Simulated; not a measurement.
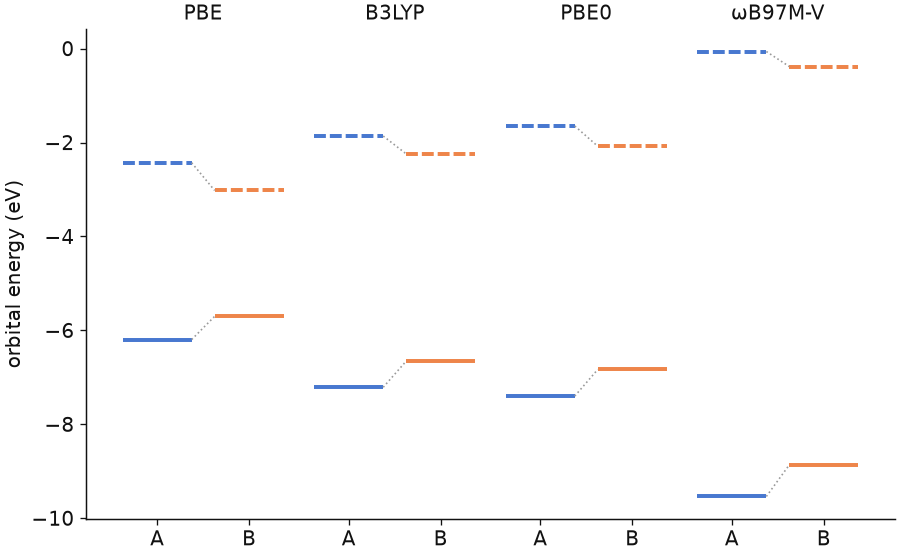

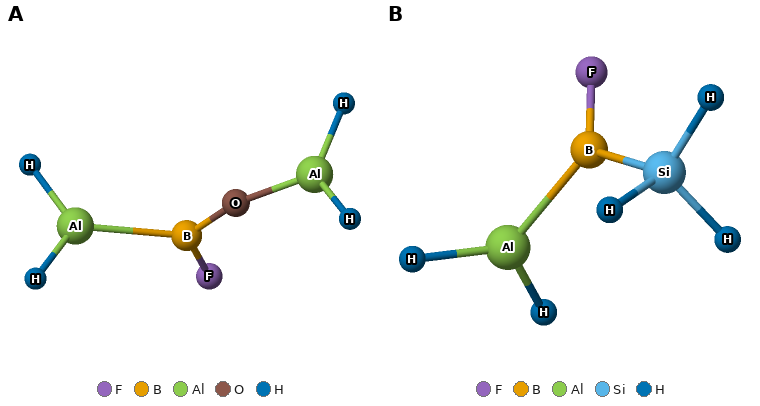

One change: A, Al₂BH₄OF (SMILES F[B]([AlH2])[O][AlH2]), becomes B, AlBSiH₅F (SMILES F[B]([AlH2])[SiH3]). AlH₂O (bound through O) on B is replaced by SiH₃. HOMO (solid) and LUMO (dashed) computed in def2-TZVPP at PBE0-D4/def2-TZVP geometries, both minima by their frequencies, gas phase.

**What does the change do to HOMO and LUMO?**

PBE: the HOMO rises by 0.49 eV, the LUMO falls by 0.59 eV, and the separation goes from 3.76 to 2.68 eV. B3LYP: the HOMO rises by 0.56 eV, the LUMO falls by 0.38 eV, and the separation goes from 5.35 to 4.41 eV. PBE0: the HOMO rises by 0.57 eV, the LUMO falls by 0.43 eV, and the separation goes from 5.75 to 4.75 eV. ωB97M-V: the HOMO rises by 0.67 eV, the LUMO falls by 0.32 eV, and the separation goes from 9.47 to 8.48 eV.

**Do the functionals agree on the effect?**

They agree on the direction for both levels; the HOMO shift lies between 0.49 and 0.67 eV and the LUMO shift between −0.59 and −0.32 eV, while the separations themselves differ by up to 5.8 eV between functionals.

Caveats: one conformer of each flexible molecule.
